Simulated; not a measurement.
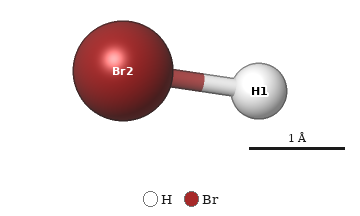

Figure 1. The structure as given in the input (ball-and-stick view, seen at a tilt; atoms are numbered from 1 in the order of the input).

Geometry relaxation of HBr

System: HBr.
Method: RHF/def2-TZVPD.

Figures and captions count atoms from 1; the log counts them from 0 in places.

What the program printed:
```
The last accepted step is kept in [file] (removed where the run ends without a failure and the disk answers)
Engine: dft, aarch64-unknown-linux-gnu
Functional definition: HF
  exchange = exact_x
  correlation = 0
558 factors; their error is unknown
mean field evaluation 1: about -70013.1093 eV, gradient 9.6e0 eV
mean field evaluation 2: about -70013.4718 eV, gradient 4.2e0 eV
mean field evaluation 4: about -70013.5230 eV, gradient 4.1e-1 eV
mean field evaluation 8: about -70014.8168 eV, gradient 1.4e0 eV
mean field evaluation 16: about -70014.4063 eV, gradient 9.5e0 eV
mean field -70014.81780397 eV, -2572.9970965479 hartree, gradient 6.1e-6 eV, S^2 0.000000; 0 other end points of the search recorded, 0 dependent functions left out
the calculation of the forces begins
reference -70014.81780397 eV, -2572.9970965479 hartree; 18, 18 occupied and 48, 48 virtual orbitals, 558 factors
relax step   1: F+E_penalty+E_count = -70014.81780397 eV  Δ(F+E_penalty+E_count) = +0.000e0 eV  max|allowed force component| = 2.290e0 eV/Å  Δτ_max = 0.0000 Å  (31 SCF iters, accepted)
these checks for a lower state are left out or cut short: starts, cluster_reference, orbital_swaps, neighbouring_geometries, increment
558 factors; their error is unknown
mean field -70014.94462392 eV, -2573.0017570951 hartree, gradient 4.9e-6 eV, S^2 0.000000; 0 other end points of the search recorded, 0 dependent functions left out
the calculation of the forces begins
reference -70014.94462392 eV, -2573.0017570951 hartree; 18, 18 occupied and 48, 48 virtual orbitals, 558 factors
relax step   2: F+E_penalty+E_count = -70014.94462392 eV  Δ(F+E_penalty+E_count) = -1.268e-1 eV  max|allowed force component| = 5.467e-2 eV/Å  Δτ_max = 0.0520 Å  (27 SCF iters, accepted)
these checks for a lower state are left out or cut short: starts, cluster_reference, orbital_swaps, neighbouring_geometries, increment
558 factors; their error is unknown
mean field evaluation 32: about -70014.9447 eV, gradient 1.1e-5 eV
mean field -70014.94467562 eV, -2573.0017589949 hartree, gradient 1.1e-5 eV, S^2 0.000000; 0 other end points of the search recorded, 0 dependent functions left out
the calculation of the forces begins
reference -70014.94467562 eV, -2573.0017589949 hartree; 18, 18 occupied and 48, 48 virtual orbitals, 558 factors
relax step   3: F+E_penalty+E_count = -70014.94467562 eV  Δ(F+E_penalty+E_count) = -5.170e-5 eV  max|allowed force component| = 2.849e-3 eV/Å  Δτ_max = 0.0010 Å  (28 SCF iters, accepted)
```

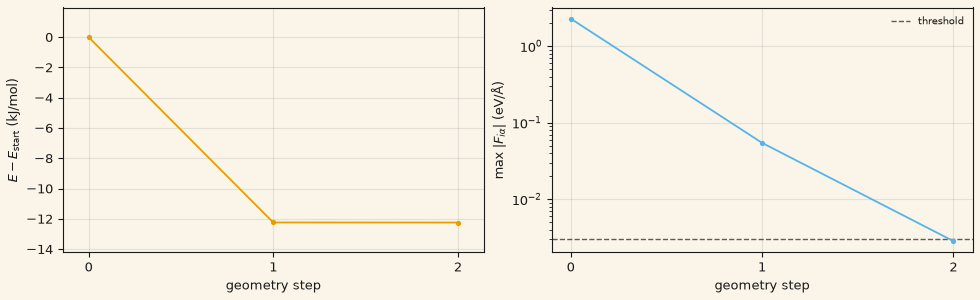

Figure 2. Progress of the relaxation, step by step (the first geometry is step 0 here and step 1 in the log).

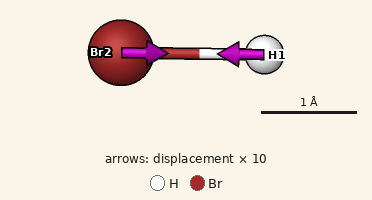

Figure 3. The starting structure with the displacements as pink arrows, magnified 10 times (ball-and-stick view, seen at a tilt). The two geometries are laid on each other by the best rigid fit. After 2 geometry steps the energy has fallen by 12.2 kJ/mol. The largest force component goes from 2.3 to 0.0028 eV/Å. The largest moves after the best rigid fit, 0.051 Å, are those of H1 and Br2. By element the largest moves are H 0.051 Å, Br 0.051 Å. Among the contacts that change: H1–Br2 1.510 → 1.408 Å. (Atoms are counted from 1 in the order of the input.)

```
558 factors; their error is unknown
mean field -70014.94467562 eV, -2573.0017589949 hartree, gradient 1.1e-5 eV, S^2 0.000000; 1 other end points of the search recorded, 0 dependent functions left out
the calculation of the forces begins
reference -70014.94467562 eV, -2573.0017589949 hartree; 18, 18 occupied and 48, 48 virtual orbitals, 558 factors
Total energy: -70014.94467562 eV, -2573.0017589949 hartree
Atom 0 at     0.050987    -0.000000    -0.000000 Å, force     0.002849     0.000000    -0.000000 eV/Å
Atom 1 at     1.459013     0.000000     0.000000 Å, force    -0.002849    -0.000000     0.000000 eV/Å
Dipole moment:    -0.197346     0.000000     0.000000 e Å
```

Trajectory as extended XYZ (Å, eV, eV/Å), 3 frames, from step=1 to step=3:
```
2
Properties=species:S:1:pos:R:3:forces:R:3 step=1 energy=-70014.81780
H     0.0000    0.0000    0.0000    2.2899   0.0000   0.0000
Br    1.5100    0.0000    0.0000   -2.2899   0.0000   0.0000
2
Properties=species:S:1:pos:R:3:forces:R:3 step=2 energy=-70014.94462
H     0.0520    0.0000    0.0000   -0.0547   0.0000   0.0000
Br    1.4580    0.0000    0.0000    0.0547   0.0000   0.0000
2
Properties=species:S:1:pos:R:3:forces:R:3 step=3 energy=-70014.94468
H     0.0510    0.0000    0.0000    0.0028   0.0000   0.0000
Br    1.4590    0.0000    0.0000   -0.0028   0.0000   0.0000
```

The run was set up as follows.

Input file:
```yaml
crystal:
  periodic: [false, false, false]
  atoms:
    - { symbol: H, position_ang: [0.0, 0.0, 0.0] }
    - { symbol: Br, position_ang: [1.51, 0.0, 0.0] }
basis:
  gaussian: { orbitals: def2-TZVPD }
hamiltonian:
  xc: hf
output:
  forces: true
relax:
  f_tol: 0.003
  max_steps: 120
```

Launched with:
```bash
dft run input.yaml --threads 1 --pin off --max-ram 2560MiB --backend cpu --events-out ev --progress --plain --runs-dir out
```

Results in brief:

- outcome: converged
- total energy: −70014.9447 eV
- mean-field energy: −70014.9447 eV
- largest force (length of the vector) at the end: 0.003 eV/Å
- hardware: 1 thread of Arm Neoverse V2, 112 GiB of memory available, shared host
- wall time: 1.5 s
- peak memory: 0.1 GiB
